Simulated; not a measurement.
**Run report: AgSi2, single-point calculation**

AgSi2 (slab, 3 atoms in the cell), computed with DFT PBE+D3(BJ), scalar-relativistic, plane waves, PAW, PAW set soft_1, spin-polarised.

Figures and captions count atoms from 1; the log counts them from 0 in places.

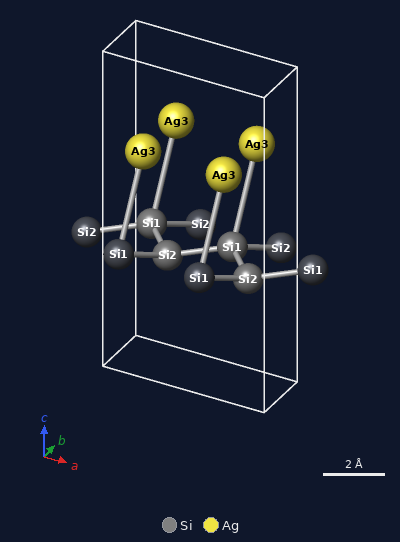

**Figure 1.** The structure as given in the input (ball-and-stick view of the 2 × 1 repeat of the cell, with the vacuum cut short, seen slightly off an axis; neighbours outside the cell are drawn fainter; atoms are numbered from 1 in the order of the input). An atom can appear more than once, as a periodic image.

Input:
```yaml
crystal:
  lattice:
    - [3.8475254748, 0.0, 0.0]
    - [-1.9237627374, 3.3320548028, 0.0]
    - [0.0, 0.0, 17.7707979143]
  atoms:
    - { symbol: Si, position: [0.3333333333, 0.6666666667, 0.2515811578] }
    - { symbol: Si, position: [0.6666666667, 0.3333333333, 0.2250883736] }
    - { symbol: Ag, position: [0.5, 1.0, 0.437279066], spin: 1.0 }
basis:
  ecutwfc: 420
kpoints:
  mp_grid: { grid: [9, 9, 1] }
hamiltonian:
  xc: pbe
  pseudopotentials: { kind: paw, paw: { folder: soft_1 } }
  dispersion: d3bj
scf:
  occupations: { method: gaussian, width: 0.1 }
output:
  forces: true
  eigenvalues: true
  populations: true
magnetization:
  spin_polarized: true
efield:
  axis: 3
  dipole_correction: true
  ramp_width: 0.04
```

Hardware: 1 thread of Arm Neoverse V1, 24 GiB of memory available, shared host.

Run as:
```bash
dft run input.yaml --threads 1 --pin off --max-ram 3072MiB --backend cpu --events-out ev --progress --plain --runs-dir out
```

Output:
```
Engine: dft, aarch64-unknown-linux-gnu
Pseudopotentials: kind: paw
Pseudopotential: Si, paw, valence charge 4, recommended cutoff 420 eV (normal), [file]
Pseudopotential: Ag, paw, valence charge 19, recommended cutoff 420 eV (normal), [file]
Functional definition: PBE
  parameter kappa = 0.804
  parameter beta = 0.06672455060314922
  exchange = pbe_x(kappa = kappa, mu = beta*pi^2/3)
  correlation = pbe_c(beta = beta)
Crystal: 3 atoms, lattice volume = 227.825 Å³
Basis set: ecut = 420 eV, 4463 PW (Γ), exchange–correlation on 54×54×240 points (8 copies of the dense FFT grid, shifted against one another)
Bands: 18, of which v1, the nominal top of the filled ones, is band 14 counted from 1 (13 counted from 0)
Symmetry: 2 space group operations
k-points: 25 of 81 (time reversal used)
Non-local potential: Si, projectors of the file, l = 0: 2, l = 1: 2, l = 2: 1
Non-local potential: Ag, projectors of the file, l = 0: 3, l = 1: 2, l = 2: 2, l = 3: 1
PAW form: soft (Blöchl's): semilocal exchange-correlation on the pseudo side does not see the compensation charge
PAW one-centre angular grid: Si, 110 points (default); XC on 64 Gauss nodes
PAW one-centre angular grid: Ag, 590 points (default); XC on 64 Gauss nodes
Initial density: superposition of atomic densities (neutral atoms: chi_scale 0, normalization atom)
Starting moments: Σ|m| = 1 μB on 1 of 3 sites
Initial wavefunctions: pseudopotential atomic-orbital guess
Functional: x = pbe(κ = 0.804, μ = 0.2195149727645171), c = pbe(β = 0.06672455060314922)
SCF iter   1: F=—  HF=-8860.569480 eV  |F-HF|=—  |Δ(HF+E_count)|=         —  Δρ=2.38e-2 (↑2.38e-2 ↓1.81e-2)  dr2=3.14e0  dr2_m=7.14e-1  M=0.140 μB ∫|m|=0.140 μB  β_m=0.30  ethr=3.10e-3  p=0.000 e·Å  D=7.89e-7 V/Å  ΔV_dip=-0.00 eV  dr2_dipole=6.49e-1  V_vac-E_F(+/−)=5.26/5.26 eV  ⟨swp⟩=8.6  Hψ=6244  notcnv=0
efield: sawtooth ramp at fractional position 0.8112 (placed from the atoms, in the widest stretch of the axis that holds none; the zero of the levels goes with the place), width 0.0400; the density the first Hamiltonian is built on has a dipole p = 0.000 e·Å; the dipole correction subtracts the counter field D = 7.89e-7 V/Å, which shifts the + side's vacuum level by -0.00 eV against the − side's; the planar-averaged density in the ramp window peaks in size at 9.2e-7 e/Å³
preconditioner: auto → LDOS  [metal: Δε(μ)=0.029 eV  Ē_g=6.260 eV  σ=0.100 eV  W_gap=0.16  n_scr=16 (ndim 8)  ℏωp=10.7 eV  f_vac=0.557  D(μ)=3.18/eV (n_scr^D=8)]
spin=Collinear: LDOS preconditioning applied to the charge; magnetization (m = ρ↑ − ρ↓) channel mixes plain (no charge-response kernel on spin).
SCF iter   2: F=—  HF=-8860.406738 eV  |F-HF|=—  |Δ(HF+E_count)|=   1.63e-1  Δρ=1.66e-2 (↑1.66e-2 ↓1.35e-2)  dr2=1.44e0  dr2_m=3.80e-1  M=0.086 μB ∫|m|=0.086 μB  β_m=0.30  ethr=3.10e-3  p=-0.001 e·Å  D=-9.70e-4 V/Å  ΔV_dip=0.02 eV  dr2_dipole=2.89e-1  V_vac-E_F(+/−)=5.08/5.06 eV  ⟨swp⟩=1.3  Hψ=1317  notcnv=0  defer=1  κ⁻¹=1.0e0(r=1)
SCF iter   3: F=—  HF=-8860.238997 eV  |F-HF|=—  |Δ(HF+E_count)|=   1.68e-1  Δρ=1.02e-2 (↑9.87e-3 ↓1.02e-2)  dr2=1.27e-1  dr2_m=2.02e-1  M=0.046 μB ∫|m|=0.047 μB  β_m=0.30  ethr=3.10e-3  p=-0.007 e·Å  D=-5.88e-3 V/Å  ΔV_dip=0.10 eV  dr2_dipole=2.91e-2  V_vac-E_F(+/−)=4.70/4.59 eV  ⟨swp⟩=3.0  Hψ=1702  notcnv=0  defer=2  κ⁻¹=7.7e-3(r=2)
SCF iter   4: F=—  HF=-8860.258554 eV  |F-HF|=—  |Δ(HF+E_count)|=   1.96e-2  Δρ=7.49e-3 (↑7.21e-3 ↓7.49e-3)  dr2=1.06e-1  dr2_m=1.06e-1  M=0.033 μB ∫|m|=0.034 μB  β_m=0.30  ethr=4.72e-4  p=-0.009 e·Å  D=-6.95e-3 V/Å  ΔV_dip=0.12 eV  dr2_dipole=2.44e-2  V_vac-E_F(+/−)=4.68/4.56 eV  ⟨swp⟩=1.7  Hψ=1341  notcnv=0  defer=2  κ⁻¹=2.3e-4(r=3)
SCF iter   5: F=—  HF=-8860.265773 eV  |F-HF|=—  |Δ(HF+E_count)|=   7.22e-3  Δρ=5.24e-3 (↑5.24e-3 ↓5.20e-3)  dr2=5.17e-2  dr2_m=5.53e-2  M=0.018 μB ∫|m|=0.021 μB  β_m=0.30  ethr=3.94e-4  p=-0.018 e·Å  D=-1.47e-2 V/Å  ΔV_dip=0.26 eV  dr2_dipole=1.81e-2  V_vac-E_F(+/−)=4.63/4.37 eV  ⟨swp⟩=1.8  Hψ=939  notcnv=0  defer=2  κ⁻¹=2.7e-5(r=4)
SCF iter   6: F=—  HF=-8860.270548 eV  |F-HF|=—  |Δ(HF+E_count)|=   4.77e-3  Δρ=3.81e-3 (↑3.78e-3 ↓3.81e-3)  dr2=4.12e-2  dr2_m=2.88e-2  M=0.012 μB ∫|m|=0.016 μB  β_m=0.30  ethr=1.91e-4  p=-0.019 e·Å  D=-1.54e-2 V/Å  ΔV_dip=0.27 eV  dr2_dipole=1.50e-2  V_vac-E_F(+/−)=4.62/4.35 eV  ⟨swp⟩=1.0  Hψ=898  notcnv=0  defer=2  κ⁻¹=2.7e-5(r=5)
SCF iter   7: F=—  HF=-8860.271236 eV  |F-HF|=—  |Δ(HF+E_count)|=   6.89e-4  Δρ=2.75e-3 (↑2.75e-3 ↓2.68e-3)  dr2=1.79e-2  dr2_m=1.50e-2  M=0.006 μB ∫|m|=0.012 μB  β_m=0.31  ethr=1.53e-4  p=-0.020 e·Å  D=-1.56e-2 V/Å  ΔV_dip=0.28 eV  dr2_dipole=7.12e-3  V_vac-E_F(+/−)=4.60/4.32 eV  ⟨swp⟩=1.0  Hψ=898  notcnv=0  defer=2
Mixer restart at iter 7: flushing history
spin-set hold released at iteration 7 (site moments contracting): the magnetisation degrees of freedom join the quasi-Newton model from the next iteration; the mixer history was flushed
SCF iter   8: F=—  HF=-8860.271506 eV  |F-HF|=—  |Δ(HF+E_count)|=   2.70e-4  Δρ=1.97e-3 (↑1.97e-3 ↓1.89e-3)  dr2=8.14e-3  dr2_m=7.55e-3  M=0.003 μB ∫|m|=0.010 μB  β_m=0.65  ethr=6.64e-5  p=-0.015 e·Å  D=-1.20e-2 V/Å  ΔV_dip=0.21 eV  dr2_dipole=2.88e-3  V_vac-E_F(+/−)=4.57/4.35 eV  ⟨swp⟩=1.1  Hψ=998  notcnv=0  defer=2
density mixer auto → msr1: a metal under ldos (density of states about μ 0.49 of a free-electron gas's, 16 screened modes)
SCF iter   9: F=—  HF=-8860.272077 eV  |F-HF|=—  |Δ(HF+E_count)|=   5.71e-4  Δρ=1.36e-4 (↑7.57e-5 ↓1.36e-4)  dr2=3.61e-4  dr2_m=8.17e-6  M=0.000 μB ∫|m|=0.002 μB  β_m=0.61  ethr=3.02e-5  p=-0.010 e·Å  D=-7.70e-3 V/Å  ΔV_dip=0.14 eV  dr2_dipole=1.59e-4  V_vac-E_F(+/−)=4.53/4.39 eV  ⟨swp⟩=1.6  Hψ=1079  notcnv=0
SCF iter  10: F=—  HF=-8860.272040 eV  |F-HF|=—  |Δ(HF+E_count)|=   3.70e-5  Δρ=5.23e-5 (↑3.16e-5 ↓5.23e-5)  dr2=4.27e-5  dr2_m=1.15e-6  M=0.000 μB ∫|m|=0.001 μB  β_m=0.76  ethr=1.34e-6  p=-0.008 e·Å  D=-6.31e-3 V/Å  ΔV_dip=0.11 eV  dr2_dipole=8.22e-6  V_vac-E_F(+/−)=4.51/4.40 eV  ⟨swp⟩=2.4  Hψ=1426  notcnv=0
SCF iter  11: F=—  HF=-8860.272040 eV  |F-HF|=—  |Δ(HF+E_count)|=   2.66e-7  Δρ=3.75e-5 (↑3.75e-5 ↓2.85e-5)  dr2=1.04e-5  dr2_m=1.55e-7  M=0.000 μB ∫|m|=0.000 μB  β_m=0.70  ethr=1.58e-7  p=-0.008 e·Å  D=-6.27e-3 V/Å  ΔV_dip=0.11 eV  dr2_dipole=1.17e-6  V_vac-E_F(+/−)=4.51/4.40 eV  ⟨swp⟩=2.0  Hψ=1299  notcnv=0
SCF iter  12: F=—  HF=-8860.272038 eV  |F-HF|=—  |Δ(HF+E_count)|=   1.47e-6  Δρ=1.30e-5 (↑1.21e-5 ↓1.30e-5)  dr2=1.24e-6  dr2_m=2.90e-9  M=0.000 μB ∫|m|=0.000 μB  β_m=0.59  ethr=3.87e-8  p=-0.008 e·Å  D=-6.15e-3 V/Å  ΔV_dip=0.11 eV  dr2_dipole=8.95e-9  V_vac-E_F(+/−)=4.51/4.40 eV  ⟨swp⟩=2.0  Hψ=1497  notcnv=0
SCF iter  13: F=—  HF=-8860.272038 eV  |F-HF|=—  |Δ(HF+E_count)|=   2.77e-7  Δρ=1.63e-6 (↑1.63e-6 ↓1.60e-6)  dr2=2.35e-8  dr2_m=1.58e-9  M=0.000 μB ∫|m|=0.000 μB  β_m=0.71  ethr=3.70e-10  p=-0.008 e·Å  D=-6.15e-3 V/Å  ΔV_dip=0.11 eV  dr2_dipole=6.64e-9  V_vac-E_F(+/−)=4.51/4.40 eV  ⟨swp⟩=6.5  Hψ=4952  notcnv=0
SCF iter  14: F=—  HF=-8860.272038 eV  |F-HF|=—  |Δ(HF+E_count)|=   4.52e-8  Δρ=6.29e-7 (↑6.06e-7 ↓6.29e-7)  dr2=5.01e-9  dr2_m=4.25e-10  M=0.000 μB ∫|m|=0.000 μB  β_m=0.68  ethr=8.72e-11  p=-0.008 e·Å  D=-6.17e-3 V/Å  ΔV_dip=0.11 eV  dr2_dipole=2.76e-10  V_vac-E_F(+/−)=4.51/4.40 eV  ⟨swp⟩=4.4  Hψ=2707  notcnv=0
SCF iter  15: F=—  HF=-8860.272038 eV  |F-HF|=—  |Δ(HF+E_count)|=   2.40e-9  Δρ=3.49e-7 (↑3.10e-7 ↓3.49e-7)  dr2=3.00e-10  dr2_m=1.85e-10  M=0.000 μB ∫|m|=0.000 μB  β_m=0.74  ethr=1.86e-11  p=-0.008 e·Å  D=-6.17e-3 V/Å  ΔV_dip=0.11 eV  dr2_dipole=2.40e-11  V_vac-E_F(+/−)=4.51/4.40 eV  ⟨swp⟩=3.5  Hψ=2465  notcnv=0
SCF iter  16: F=—  HF=-8860.272038 eV  |F-HF|=—  |Δ(HF+E_count)|=   1.01e-9  Δρ=1.77e-7 (↑1.77e-7 ↓1.56e-7)  dr2=1.67e-11  dr2_m=5.62e-11  M=0.000 μB ∫|m|=0.000 μB  β_m=0.87  ethr=1.11e-12  p=-0.008 e·Å  D=-6.18e-3 V/Å  ΔV_dip=0.11 eV  dr2_dipole=1.85e-13  V_vac-E_F(+/−)=4.51/4.40 eV  ⟨swp⟩=3.2  Hψ=2343  notcnv=0
SCF iter  17: F=-8860.272038 eV  HF=-8860.272038 eV  |F-HF|=3.46e-11  |Δ(HF+E_count)|=  3.29e-10  Δρ=8.05e-8 (↑6.06e-8 ↓8.05e-8)  dr2=1.06e-11  dr2_m=9.28e-12  M=0.000 μB ∫|m|=0.000 μB  ethr=1.00e-12  p=-0.008 e·Å  D=-6.18e-3 V/Å  ΔV_dip=0.11 eV  dr2_dipole=6.77e-14  V_vac-E_F(+/−)=4.51/4.40 eV  ⟨swp⟩=3.0  Hψ=1914  notcnv=0
SCF 1 converged in 17 iterations: F = -8860.272038 eV  dr2 = 1.06e-11
  greatest PAW one-centre occupation: 1.001 electrons in one spin orbital (limit 2), on the Ag atom at site 2 (counted from 0), in its partial waves of l = 0
```

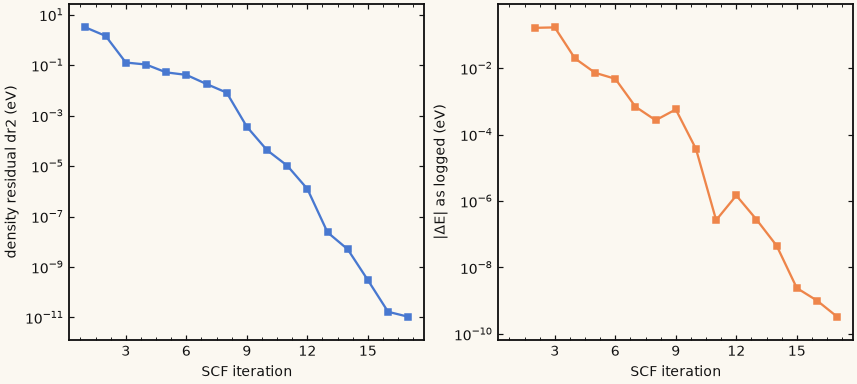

**Figure 2.** Convergence of the self-consistent field: density residual dr2 and size of the energy change against the SCF iteration. The residual falls at every step.

```
WARN: the starting moments were not kept: the SCF closed with an absolute magnetisation of 1.2e-5 μB, where they sum to 1 μB in size (1 site). That is at most 0.1 of that sum. Measured as dr2_m measures the in/out step, that magnetisation stands 1.7e-11 eV from none, at or under the dr2_threshold of 1.0e-7 eV: it is no larger than a step whose dr2_m would equal this threshold. The system may hold no moment; this SCF shows only that its start led to no more than that. To try another start: raise the starting moments (crystal.atoms[].spin, magnetization.per_species, magnetization.initial_magnetization, or on a non-collinear deck that types none of these the spinor_matrix: blocks that start its atoms; where the total moment is fixed, keep their sum and leave initial_magnetization as it is; typed ones take the place of any that the run laid by itself, positive ones on a crystal's lanthanoids without a Hubbard term where scf.initial_density.shell_occupations: [] is typed) or, if the notice of its spin-set hold's release reads "site moments contracting" or "site moments show no strong build", lengthen the hold (scf.mixing.spin_hold: { on: { confirm: 4 } }). Each may lead to a state that holds a moment. A second SCF, from the converged charge density, with the starting moments and any scf.initial_density.shell_occupations laid on it anew, would have followed, and was not run: the deck does not ask for one (magnetization.retry_lost_moments is false, the default). To let it run, set magnetization.retry_lost_moments: true and run the deck again, where that key's refused combinations let it; where memory then withholds it, that run's warning says so.
SCF converged after 17 iterations
Magnetization: 0.0000 μB (13.5000 up, 13.5000 down)
Absolute magnetization: 0.0000 μB (∫|ρ↑−ρ↓|, with the PAW one-centre terms)
Spin contamination: 0.0000 ħ² per cell (⟨S²⟩ above its minimum at these occupations)
Per-site moments (μB) at R_I (Å): [(-1.9468195185941453e-6, 0.9366688617616428), (2.275204322880542e-6, 0.9366688617616428), (-1.801213614199601e-7, 1.4362833597119142)]
Free energy (F): -8860.272038 eV
Harris-Foulkes:  -8860.272038 eV  (|F-HF|=3.46e-11)
Internal energy: -8860.270261 eV  (E = F + TS)
E sigma→0 (E₀):  -8860.271150 eV
Entropy (-TS):   -0.001777 eV (-0.592 meV/atom)
Fermi energy:    -0.862118 eV
Dipole field:    D = -0.006175 V/Å  (p = -0.007775 e·Å, saw-weighted, corrected)
Work function:   Φ+ = 4.5071 eV   Φ− = 4.3974 eV
Levels:          The Fermi level and band energies are counted from a zero that moves with the ramp; work functions are not
--- Per-component energies (eV) ---
  E_band       = -605.923434
  E_kinetic    = 545.762872
  E_local      = -10810.266006  (includes V_loc(G=0)·N_el)
  E_nonlocal   = 79.459370
  E_hartree    = 5188.397855
  E_xc         = -266.843892
  E_vxc        = -289.544320  (∫ρ·V_xc dr)
  E_paw        = -4981.375683  (= ΣΔE_a)
  E_vpaw       = -508.271347  (= ΣTr[D̂ρ^β])
  E_aug_tail   = 0.000459  (compensation charges beyond the density's cutoff)
  E_efield     = 0.000024  (sawtooth field / dipole correction)
  E_vefield    = 0.139742  (∫n·V_field dr)
  E_ewald      = 1385.351061
  E_disp       = -0.756322  (pairwise vdW)
  E_smearing   = -0.001777  (= −TS)
  E_closure    = -0.000000  (closes the sum)
  Σ components = -8860.272038   (vs F -8860.272038, Δ=0.00e0)
--- Forces (eV/Å), atoms counted from 1 ---
  atom   1  Si     0.00000000     0.15031342     0.39687284
  atom   2  Si     0.00000000    -0.10283655    -0.01610656
  atom   3  Ag     0.00000000    -0.04747954    -0.38077312
  max |Σ_I F_I| component: 6.84e-6 eV/Å
--- Band table (eV; the first three rows and the last of 50) ---
  k-point 0 ↑: bands = ["-91.6938", "-55.2049", "-55.1992", "-55.1953", "-12.2302", "-4.6879", "-4.3216", "-4.1487", "-4.1469", "-3.9618", "-3.9562", "-2.4628", "-2.3102", "-2.2770", "0.9263", "1.1138", "1.9253", "1.9306"]
  k-point 1 ↑: bands = ["-91.6938", "-55.2052", "-55.1993", "-55.1953", "-12.0848", "-4.5989", "-4.2674", "-4.1601", "-4.1124", "-3.9810", "-3.9628", "-3.2823", "-2.5555", "-2.2892", "1.2383", "1.3184", "2.2991", "2.4547"]
  k-point 2 ↑: bands = ["-91.6938", "-55.2058", "-55.1995", "-55.1953", "-11.6546", "-5.1713", "-4.2847", "-4.2144", "-4.0881", "-4.0186", "-3.9801", "-3.8113", "-3.0353", "-1.8451", "0.7696", "1.5063", "2.9131", "3.6424"]
  k-point 24 ↓: bands = ["-91.6937", "-55.2057", "-55.2012", "-55.1952", "-10.5593", "-7.1356", "-4.7084", "-4.1995", "-4.1640", "-4.0912", "-4.0465", "-3.9494", "-2.8062", "-0.5427", "0.4995", "2.8454", "3.1003", "3.3368"]
--- Löwdin populations: 3 sites ---
  site symbol       q [e]    m [muB]
     0     Si      3.9937    -0.0000
     1     Si      3.9422     0.0000
     2     Ag     18.9358    -0.0000
  spilling = 0.004750 (of n_electrons = 27.000000)
```

File populations.tsv:
```
# site	symbol	l	j	q_up	q_dn
# orbitals = lowdin
# n_electrons = 27.000000
# spilling = 0.004750
0	Si	0_3S	-	0.622605	0.622605
0	Si	1_3P	-	1.374238	1.374244
1	Si	0_3S	-	0.625168	0.625167
1	Si	1_3P	-	1.345956	1.345950
2	Ag	0_4S	-	0.999503	0.999503
2	Ag	0_5S	-	0.483189	0.483189
2	Ag	1_4P	-	2.999756	2.999756
2	Ag	2_4D	-	4.985462	4.985462
```

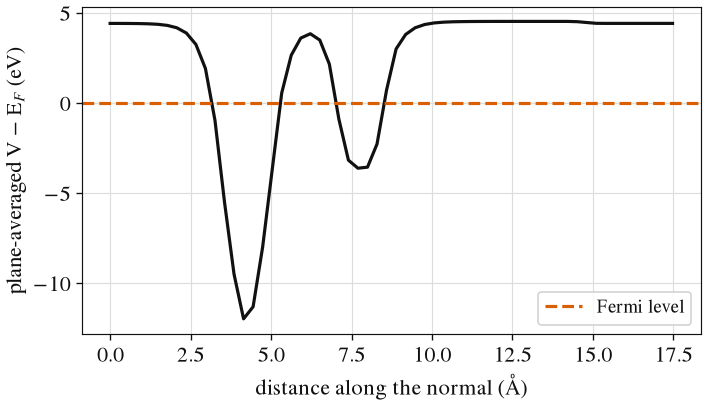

**Figure 3.** Plane average of the electrostatic potential energy of an electron across the cell, from the Fermi level. The vacuum level lies 4.51 eV above the Fermi level on the upper side and 4.40 eV on the lower.

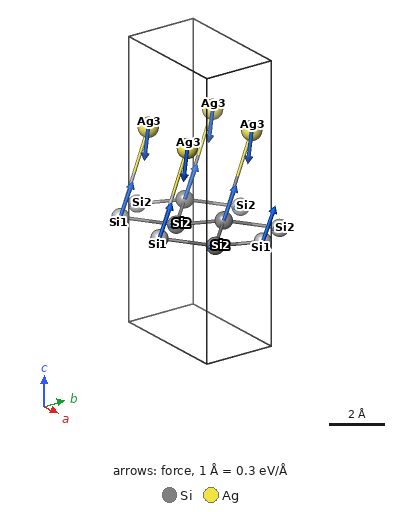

**Figure 4.** Forces on the atoms as blue arrows (ball-and-stick view of the 2 × 1 repeat of the cell, with the vacuum cut short, seen slightly off an axis; neighbours outside the cell are drawn fainter; atoms are numbered from 1 in the order of the input). The largest act on Si1 (0.42 eV/Å); Ag3 (0.38 eV/Å). The geometry is not a stationary point of this energy.

Summary:

| quantity | value |
| --- | --- |
| outcome | converged |
| electrons treated | 27 |
| free energy | −8860.2720 eV |
| work function, top face | 4.51 eV |
| work function, bottom face | 4.40 eV |
| Fermi energy | −0.862 eV |
| gap on the k-point mesh | none (metallic) |
| net moment of the cell | 0.00 μB |
| integrated absolute moment | 0.00 μB |
| work function (upper face) | 4.51 eV |
| largest force (length of the vector) | 0.424 eV/Å |
| wall time | 36 s |
| peak memory | 0.48 GiB |

Notes:

Warnings of the run: some starting moments were not kept.
